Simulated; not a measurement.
**In$_{3}$N$_{4}$ (charge −1, triplet): density, localisation and related maps**

Input file:

```
crystal:
  periodic: [false, false, false]
  atoms:
    - {symbol: In, position_ang: [-0.289259, -1.438521, 2.147509]}
    - {symbol: In, position_ang: [-1.778279, -0.084509, -2.191042]}
    - {symbol: In, position_ang: [1.786756, 1.921456, 0.768947]}
    - {symbol: N, position_ang: [0.129204, -0.142183, -0.207186]}
    - {symbol: N, position_ang: [0.036478, 0.896998, -1.036117]}
    - {symbol: N, position_ang: [1.087093, -0.261557, 0.678604]}
    - {symbol: N, position_ang: [-0.971984, -0.891684, -0.160715]}
basis:
  gaussian: {orbitals: def2-TZVPD, initial_orbitals: start.molden}
total_charge: -1
magnetization: {spin_polarized: true, initial_magnetization: 2}
hamiltonian: {xc: pbe0, dispersion: d4}
scf: {omitted_lower_state_checks: [starts]}
output: {orbitals: {seedname: orbitals}}
```

Launched as:

```sh
dft run in.yaml --threads 4 --pin off --events-out ev --progress --plain --max-ram 8704MiB
```

Geometry: B3LYP-D4/def2-SVPD; core potentials replace the inner electrons of In; the highest occupied orbital lies above zero, a sign that basis and functional describe the outermost electron poorly.

Computed with UKS PBE0-D4/def2-TZVPD.

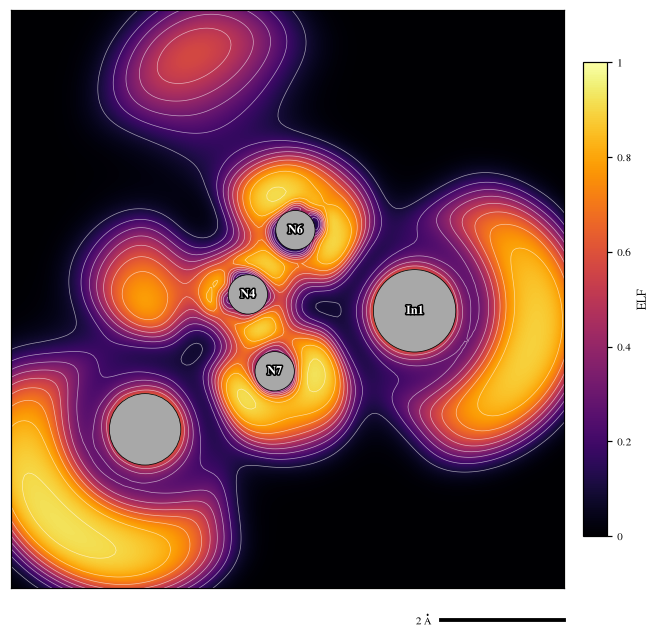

Figure 1. ELF on the plane of atoms N6, In1 and N7. Grey discs cover the atomic cores.

> What does the map show?

Atoms in the plane: In and N. N–N (1.31 Å): the ELF peaks at about 0.90 between the atoms (a covalent bond). In–N (2.47 Å): the ELF peaks at about 0.90 in the valence shell of N, 0.6 Å from its nucleus, and drops to about 0.15 between the two atoms.

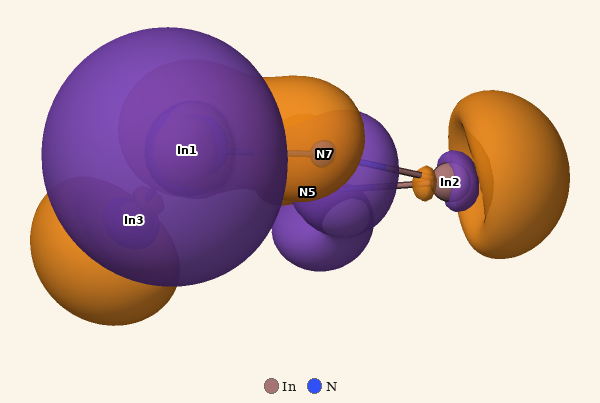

Figure 2. The HOMO (β) at ±0.06 Å⁻³ᐟ² (orange and purple are the two phases), seen from one side.

> Where does this orbital lie, and at what energy?

By Hirshfeld shares it lies mainly on In1 (about 45 %), N6 (about 15 %), N7 (about 10 %), In2 (about 10 %) and In3 (about 10 %). Its energy is −1.98 eV.

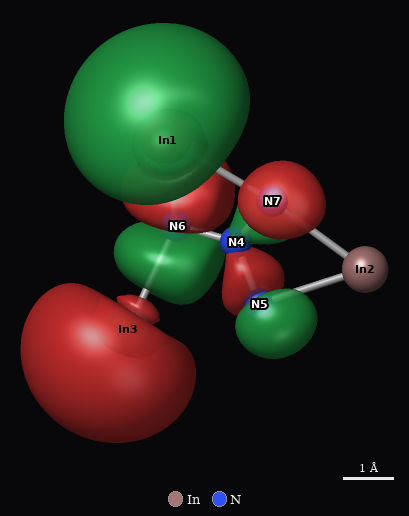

Figure 3. The HOMO−1 (α) at ±0.05 Å⁻³ᐟ² (green and red are the two phases), seen at a tilt.

> What is the character of this orbital?

By Hirshfeld shares it lies mainly on N6 (about 30 %), In1 (about 30 %) and In3 (about 25 %). Its energy is −2.13 eV.

The PBE0-D4/def2-TZVPD single point behind this (7 atoms in its input) needed 28 s of wall time on 4 threads of Arm Neoverse V2. The host was shared, and the program was a development build.
